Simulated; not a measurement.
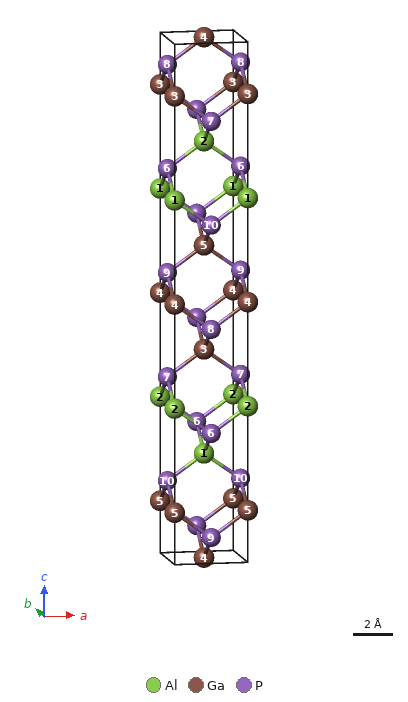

*The structure (ball-and-stick view of the cell 2 times as large as that of the calculation, set on its symmetry axes, seen slightly off an axis; atoms are numbered from 1 in the order of the input). An atom can appear more than once, as a periodic image.*

**Phonon calculation of Al2Ga3P5**

- system: Al2Ga3P5 (I-4m2, 10 atoms in the cell)
- method: DFT PBE, scalar-relativistic, plane waves, PAW

The structure was made by a generator, so it may or may not be a known phase.

## Input
```yaml
crystal:
  lattice:
    - [-1.947448314, 1.947448314, 13.7620515803]
    - [1.947448314, -1.947448314, 13.7620515803]
    - [1.947448314, 1.947448314, -13.7620515803]
  atoms:
    - { symbol: Al, position: [0.6999981065, 0.6999981065, 0.0] }
    - { symbol: Al, position: [0.3000018935, 0.3000018935, 0.0] }
    - { symbol: Ga, position: [0.9000181205, 0.9000181205, 0.0] }
    - { symbol: Ga, position: [0.5, 0.5, 0.0] }
    - { symbol: Ga, position: [0.0999818795, 0.0999818795, 0.0] }
    - { symbol: P, position: [0.25, 0.75, 0.5] }
    - { symbol: P, position: [0.8498028048, 0.3498028048, 0.5] }
    - { symbol: P, position: [0.4500227288, 0.9500227288, 0.5] }
    - { symbol: P, position: [0.0499772712, 0.5499772712, 0.5] }
    - { symbol: P, position: [0.6501971952, 0.1501971952, 0.5] }
basis:
  ecutwfc: 420
kpoints:
  mp_grid: { grid: [10, 10, 10] }
hamiltonian:
  xc: pbe
scf:
  occupations: { method: fixed }
output:
  eigenvalues: true
phonons:
  method: dfpt
  dielectric: true
  rigid_motions: translations
  eigenvectors: true
```

Machine: 4 threads of AMD EPYC (Zen 5), 192 GiB of memory available, shared host.

Run as:
```bash
dft run input.yaml --threads 4 --pin off --max-ram 8192MiB --backend cpu --events-out ev --progress --plain --runs-dir out
```

## Log
```
Engine: dft, x86_64-unknown-linux-gnu
Pseudopotentials: kind: paw
Pseudopotential: Al, paw, valence charge 3, recommended cutoff 420 eV (normal), Al.paw
Pseudopotential: Ga, paw, valence charge 13, recommended cutoff 420 eV (normal), Ga.paw
Pseudopotential: P, paw, valence charge 5, recommended cutoff 420 eV (normal), P.paw
Functional definition: PBE
  parameter kappa = 0.804
  parameter beta = 0.06672455060314922
  exchange = pbe_x(kappa = kappa, mu = beta*pi^2/3)
  correlation = pbe_c(beta = beta)
Error: memory limit exceeded: the `dfpt response` phase of `zone-centre response` needs 8.83 GiB against the run's memory maximum of 8.00 GiB; largest carriers: field vectors 3.22 GiB, scf state 1.39 GiB, retained responses 1.11 GiB, fixed right-hand sides 1.07 GiB, response scratch 0.53 GiB; this run sums exchange and correlation at basis.xc_grid: 2, the cube of that many points for each of the dense grid. On files that bring a core charge, response scratch and ion tables hold fields on all of them; on others response scratch grows little with them; f_xc linearisation point stands on all of them where there is room: a lower basis.xc_grid, in every deck of a series, takes less, down to 1, the dense grid itself (not on a resume, whose deck is fixed; beside a core charge retained responses take more at 1), and moves the response's figures (dielectric, § Limitations, phonons.method, § Limitations, and basis.xc_grid in the input reference give some figures); where the plan of --dry-run lists this phase it prices a typed number (where the key is left out runs that use forces, runs that use the stress, dielectric runs by a finite field, finite-displacement phonons, runs of phonons.displacement_patterns under a GGA or a meta-GGA, phonons by method: dfpt, dielectric runs by the response, runs on support functions, runs on PAW files under a meta-GGA or a hybrid on one, runs at kind: all_electron or under a hybrid on a GGA, runs under a text's formulas of a gradient, and runs on PAW files that evaluate rPW86 or Becke's exchange or LYP's correlation can take a finer level, which can go by the root key accuracy; a number is taken as typed); with basis.ecutrho_ratio left out a phonons.method: dfpt run under a GGA can take a denser grid at level 1, and more memory; wavefunction blocks cannot be spilled: a `phonons` calculation is not among those that spill (`scf`, `evaluate`, and `md` and `relax` at a fixed cell)
with nothing else changed it takes a maximum of at least 8.84 GiB, with nothing to spare, and 9.72 GiB leaves up to a tenth: --max-ram 9.72GiB where that set the maximum, else more of the term that did, and with no share typed, where 9.72 GiB is over 0.88 of the host's memory or its container's limit, a share of 0.88 or more that holds the maximum too (--max-ram-frac F), where one does; The budget is ten elevenths of this run's memory maximum, which was set by `override`, `--max-ram`. Only more of that lifts it, as far as the next of its terms, where there is one: `probe`, the memory found free on the host or within its container's limit (plus what this process already holds); `hard-limit-fraction`, `--max-ram-frac`'s share of the host's memory or its container's limit, at most the whole. Or run on fewer --threads (every phase holds memory for each worker), or reduce the deck (k-points, bands, cutoff, basis.xc_grid; a resume cannot: its deck is fixed); --dry-run prints the memory plan (there is none under scf.eigensolver.kind: dense, nor of a phonons: deck that is refused for the q-mesh of its integrals; under relax.cell it leaves out what runs after the relaxation; the manual's page Python interface lists what else it leaves out, under The engine at run.memory_plan())
```

## Outcome

| quantity | value |
| --- | --- |
| outcome | refused by the program |
| space group (tolerance 0.01 Å) | I-4m2 (119) |

## Diagnosis

The program refused the input: “memory limit exceeded: the `dfpt response` phase of `zone-centre response` needs 8.83 GiB against the run's memory maximum of 8.00 GiB; largest carriers: field vectors 3.22 GiB, scf state 1.39 GiB, retained responses 1.11 GiB, fixed right-hand sides 1.07 GiB, response scratch 0.53 GiB; this run sums exchange and correlation at basis.xc_grid: 2, the cube of that many points for each of the dense grid …”

The PBE phonon run behind this lasted 5 s of wall time on 4 threads of AMD EPYC 9R45 (Zen 5). The machine was shared, and the program was a development build.
